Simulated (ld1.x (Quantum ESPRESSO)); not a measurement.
**Pseudopotential generation for Lu: PAW, LDA (PW92)**

Do these settings give a usable potential? It is generated, then checked for transferability, scattering, ghosts and hardness.

Program: ld1.x (Quantum ESPRESSO) 7.5. Reference atom: LDA (PW92), scalar-relativistic, spherical and spin-unpolarised. All values are calculated.

## (1) The design

The settings as typed:

| Item | Value |
| --- | --- |
| element | lutetium (Lu, Z = 71) |
| type | PAW |
| frozen core | [Kr] 4d10 |
| valence charge | 25 |
| reference configuration | 4f14 5s2 5p6 5d1 6s2 6p0 |
| partial waves | 5s (bound): rcut 1.90, rcutus 2.15 bohr; 6s (bound): rcut 1.90, rcutus 2.15 bohr; 5p (bound): rcut 1.85, rcutus 2.15 bohr; 6p (bound, empty): rcut 1.85, rcutus 2.15 bohr; 5d (bound): rcut 1.80, rcutus 2.45 bohr; 5d channel at 5.2 Ry: rcut 1.80, rcutus 2.45 bohr; 4f (bound): rcut 0.85, rcutus 1.10 bohr; 4f channel at 0.6 Ry: rcut 0.85, rcutus 1.10 bohr |
| local potential | all-electron potential smoothed inside 2.35 bohr (lloc = -2) |
| core correction | Bessel-smoothed model core inside 0.65 bohr |
| augmentation charge | PSQ, radius 0.65 bohr |

An earlier all-electron run gives the scale for the radii.

All-electron outer shells of the reference configuration (LDA (PW92), scalar-relativistic, ld1.x):

```tsv
shell	level (eV)	outermost node (bohr)	outermost maximum (bohr)
4p	-357.47	0.25	0.47
4d	-191.71	0.23	0.48
5s	-61.20	0.57	1.04
5p	-31.79	0.61	1.19
4f	-9.81	–	0.47
6s	-4.80	1.41	3.00
5d	-1.92	0.68	1.84
6p	-1.40	1.73	4.32
```

## (2) Generating the potential

Input file Lu.in:

```
 &input
   title='Lu', zed=71., rel=1, dft='PW', iswitch=3,
   config='[Xe] 4f14 5d1 6s2 6p0',
   nld=4, rlderiv=2.65, eminld=-6.0, emaxld=5.0, deld=0.02
 /
 &inputp
   pseudotype=3, lpaw=.true., tm=.true., lloc=-2, rcloc=2.35,
   nlcc=.true., new_core_ps=.true., rcore=0.65,
   which_augfun='PSQ', rmatch_augfun=0.65,
   file_pseudopw='Lu.UPF', file_wfcaegen='ae.wfc', file_wfcncgen='nc.wfc', file_beta='beta', file_chi='chi', file_wfcusgen='us.wfc'
 /
8
5S  1  0   2.00   0.00  1.90  2.15  0.0
6S  2  0   2.00   0.00  1.90  2.15  0.0
5P  2  1   6.00   0.00  1.85  2.15  0.0
6P  3  1   0.00   0.00  1.85  2.15  0.0
5D  3  2   1.00   0.00  1.80  2.45  0.0
5D  3  2   0.00   5.20  1.80  2.45  0.0
4F  4  3  14.00   0.00  0.85  1.10  0.0
4F  4  3   0.00   0.60  0.85  1.10  0.0
 &test
   configts(1)='4f14 5s2 5p6 5d1 6s2 6p0'
 /
```

Command:

```sh
ld1.x < Lu.in > Lu.out
```

The output, Lu.out (without the banner and most projector matrices):

```text
     Program LD1 v.7.5
     --------------------------- All-electron run ----------------------------

     Lu
     scalar relativistic calculation

     atomic number is 71.00
     dft =PW   lsd =0 sic =0 latt =0  beta=0.20 tr2=1.0E-14
     Exchange-correlation= PW
                           (   1   4   0   0   0   0   0)
     mesh =1271 r(mesh) = 100.71756 a.u. xmin = -7.00 dx = 0.01250
     1 Ry =  13.60569312 eV, c = 137.03599908

     n l     nl                  e(Ry)          e(Ha)          e(eV)
     1 0     1S 1( 2.00)     -4644.4873     -2322.2436    -63191.4687
     2 0     2S 1( 2.00)      -790.6845      -395.3422    -10757.8102
     2 1     2P 1( 6.00)      -695.8500      -347.9250     -9467.5219
     3 0     3S 1( 2.00)      -179.1449       -89.5725     -2437.3908
     3 1     3P 1( 6.00)      -150.6913       -75.3456     -2050.2594
     4 0     4S 1( 2.00)       -35.6144       -17.8072      -484.5588
     4 1     4P 1( 6.00)       -26.2734       -13.1367      -357.4681
     3 2     3D 1(10.00)      -116.4754       -58.2377     -1584.7283
     5 0     5S 1( 2.00)        -4.4978        -2.2489       -61.1963
     5 1     5P 1( 6.00)        -2.3363        -1.1681       -31.7869
     4 2     4D 1(10.00)       -14.0904        -7.0452      -191.7100
     4 3     4F 1(14.00)        -0.7211        -0.3605        -9.8104
     5 2     5D 1( 1.00)        -0.1409        -0.0704        -1.9166
     6 0     6S 1( 2.00)        -0.3529        -0.1765        -4.8015
     6 1     6P 1( 0.00)        -0.1026        -0.0513        -1.3965

     final scf error:  9.6E-15 reached in  31 iterations

     Etot =  -29109.043066 Ry,  -14554.521533 Ha, -396048.707066 eV

     Ekin =   31803.574446 Ry,   15901.787223 Ha,  432709.674123 eV
     Encl =  -71753.309683 Ry,  -35876.654841 Ha, -976253.512103 eV
     Eh   =   11423.339222 Ry,    5711.669611 Ha,  155422.447898 eV
     Exc  =    -582.647052 Ry,    -291.323526 Ha,   -7927.316985 eV

     normalization and overlap integrals

     s(1S/1S) =  1.000000  <r> =   0.0193  <r2> =    0.0005  r(max) =   0.0121
     s(2S/2S) =  1.000000  <r> =   0.0819  <r2> =    0.0079  r(max) =   0.0698
     s(2P/2P) =  1.000000  <r> =   0.0729  <r2> =    0.0065  r(max) =   0.0564
     s(3S/3S) =  1.000000  <r> =   0.2128  <r2> =    0.0518  r(max) =   0.1969
     s(3P/3P) =  1.000000  <r> =   0.2125  <r2> =    0.0523  r(max) =   0.1944
     s(4S/4S) =  1.000000  <r> =   0.4782  <r2> =    0.2583  r(max) =   0.4437
     s(4P/4P) =  1.000000  <r> =   0.5081  <r2> =    0.2939  r(max) =   0.4664
     s(3D/3D) =  1.000000  <r> =   0.1925  <r2> =    0.0435  r(max) =   0.1572
     s(5S/5S) =  1.000000  <r> =   1.1707  <r2> =    1.5448  r(max) =   1.0380
     s(5P/5P) =  1.000000  <r> =   1.3958  <r2> =    2.2232  r(max) =   1.1910
     s(4D/4D) =  1.000000  <r> =   0.5478  <r2> =    0.3485  r(max) =   0.4782
     s(4F/4F) =  1.000000  <r> =   0.7246  <r2> =    0.7014  r(max) =   0.4664
     s(5D/5D) =  1.000000  <r> =   2.8775  <r2> =   10.5838  r(max) =   1.8447
     s(6S/6S) =  1.000000  <r> =   3.6100  <r2> =   14.8806  r(max) =   3.0036
     s(6P/6P) =  1.000000  <r> =   5.2989  <r2> =   32.5920  r(max) =   4.3160

     ------------------------ End of All-electron run ------------------------

     --------------------- Generating PAW atomic setup --------------------

      Generating local potential from pseudized AE potential:
      Matching radius rcloc =   2.3500
      Enforcing V''(0)=0 (lloc=-2)

      Local pseudo, rcloc= 2.369 Estimated cut-off energy=     5.78 Ry

      Computing core charge for nlcc:

       r > 0.65 : true rho core
      Core charge pseudized with two Bessel functions
      Integrated core pseudo-charge :  27.28
      Wfc-us  5S rcutus= 2.143  Estimated cut-off energy=    12.37 Ry
      Wfc-us  6S rcutus= 2.143  Estimated cut-off energy=    25.24 Ry
      Wfc-us  5P rcutus= 2.143  Estimated cut-off energy=    18.44 Ry
      Wfc-us  6P rcutus= 2.143  Estimated cut-off energy=    33.78 Ry
      Wfc-us  5D rcutus= 2.429  Estimated cut-off energy=    19.15 Ry
      Wfc-us  5D rcutus= 2.429  Estimated cut-off energy=    19.79 Ry
      Wfc-us  4F rcutus= 1.091  Estimated cut-off energy=   133.46 Ry
      Wfc-us  4F rcutus= 1.091  Estimated cut-off energy=   157.54 Ry

     Required augmentation: PSQ   radius:    0.650000

     Q pseudized with Bessel functions
     Expected ecutrho=    1253.8778 due to l1=  3   l2=  3

     Estimated PAW energy =-1062.356567 Ryd

     The PAW screened D coefficients
    -2.65514    -0.13114     0.00000     0.00000     0.00000     0.00000
     0.00000     0.00000
    -0.13114    -0.48046     0.00000     0.00000     0.00000     0.00000
     0.00000     0.00000
     0.00000     0.00000    -2.27164    -0.51231     0.00000     0.00000
     0.00000     0.00000
     0.00000     0.00000    -0.51231    -0.31306     0.00000     0.00000
     0.00000     0.00000
     0.00000     0.00000     0.00000     0.00000    -0.38803    -0.05289
     0.00000     0.00000
     0.00000     0.00000     0.00000     0.00000    -0.05289     0.62180
     0.00000     0.00000
     0.00000     0.00000     0.00000     0.00000     0.00000     0.00000
    -9.10163    -4.29948
     0.00000     0.00000     0.00000     0.00000     0.00000     0.00000
    -4.29948    -2.31265

     The PAW descreened D coefficients (US)
    -3.06314    -1.42799     0.00000     0.00000     0.00000     0.00000
     0.00000     0.00000
    -1.42799    -1.60320     0.00000     0.00000     0.00000     0.00000
     0.00000     0.00000
     0.00000     0.00000    -1.87648    -0.78792     0.00000     0.00000
     0.00000     0.00000
     0.00000     0.00000    -0.78792    -0.51910     0.00000     0.00000
     0.00000     0.00000
     0.00000     0.00000     0.00000     0.00000    -0.16575     0.43079
     0.00000     0.00000
     0.00000     0.00000     0.00000     0.00000     0.43079     1.02698
     0.00000     0.00000
     0.00000     0.00000     0.00000     0.00000     0.00000     0.00000
    -7.11044    -3.12771
     0.00000     0.00000     0.00000     0.00000     0.00000     0.00000
    -3.12771    -1.62143

     ------------------- End of pseudopotential generation -------------------

     [... the all-electron block is printed once more ...]


     Computing logarithmic derivative in   2.63423
     Computing logarithmic derivative in   2.63423
     Computing the partial wave expansion
     R is outside the sphere for l=    0 j= 0.00
     R is outside the sphere for l=    0 j= 0.00
     R is outside the sphere for l=    1 j= 0.00
     R is outside the sphere for l=    1 j= 0.00
     R is outside the sphere for l=    2 j= 0.00
     R is outside the sphere for l=    2 j= 0.00
     R is outside the sphere for l=    3 j= 0.00
     R is outside the sphere for l=    3 j= 0.00

     ---------------------- Testing the pseudopotential ----------------------

     Lu
     scalar relativistic calculation

     atomic number is 71.00   valence charge is 25.00
     dft = SLA  PW   NOGX NOGC   lsd =0 sic =0 latt =0  beta=0.20 tr2=1.0E-14
     mesh =1271 r(mesh) = 100.71756 xmin = -7.00 dx = 0.01250

     n l     nl             e AE (Ry)        e PS (Ry)    De AE-PS (Ry)
     4 3     4F   1(14.00)       -0.72105       -0.72101       -0.00004
     1 0     5S   1( 2.00)       -4.49785       -4.49781       -0.00003
     2 1     5P   1( 6.00)       -2.33630       -2.33627       -0.00003
     3 2     5D   1( 1.00)       -0.14087       -0.14086       -0.00001
     2 0     6S   1( 2.00)       -0.35291       -0.35290       -0.00000
     3 1     6P   1( 0.00)       -0.10264       -0.10264       -0.00000

     eps = 1.3E-15  iter =  6

     Etot =  -29109.043066 Ry,  -14554.521533 Ha, -396048.707066 eV
     Etotps = -1062.356567 Ry,    -531.178283 Ha,  -14454.097432 eV

     Ekin =     986.461446 Ry,     493.230723 Ha,   13421.491709 eV
     Encl =   -1995.731946 Ry,    -997.865973 Ha,  -27153.316412 eV
     Ehrt =     529.561078 Ry,     264.780539 Ha,    7205.045515 eV
     Ecxc =    -582.647144 Ry,    -291.323572 Ha,   -7927.318245 eV
     (Ecc =    -117.425011 Ry,     -58.712505 Ha,   -1597.648660 eV)

     ---------------------- End of pseudopotential test ----------------------
```

Wall time 5.5 s (1 thread of Intel Xeon Platinum 8488C, shared host). This counts the later configuration tests of the new file too.

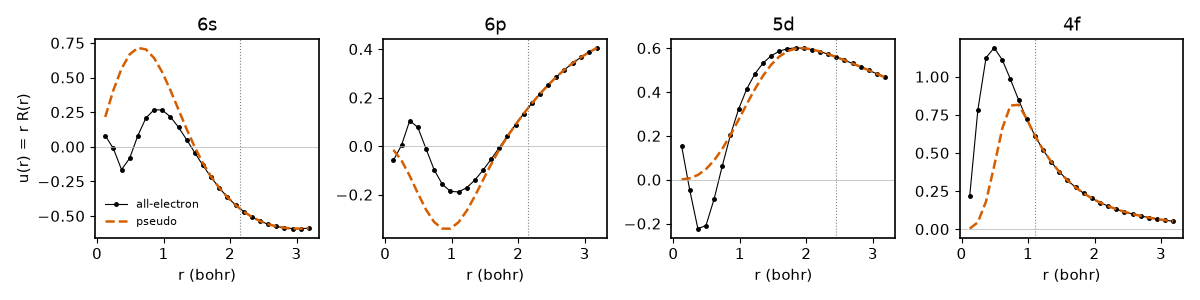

All-electron and pseudo partial waves (6s, 6p, 5d, 4f), with the matching radii dotted. The curves join 26 sampled radii, too few to resolve the innermost nodes.

[end of part 1 of 2]
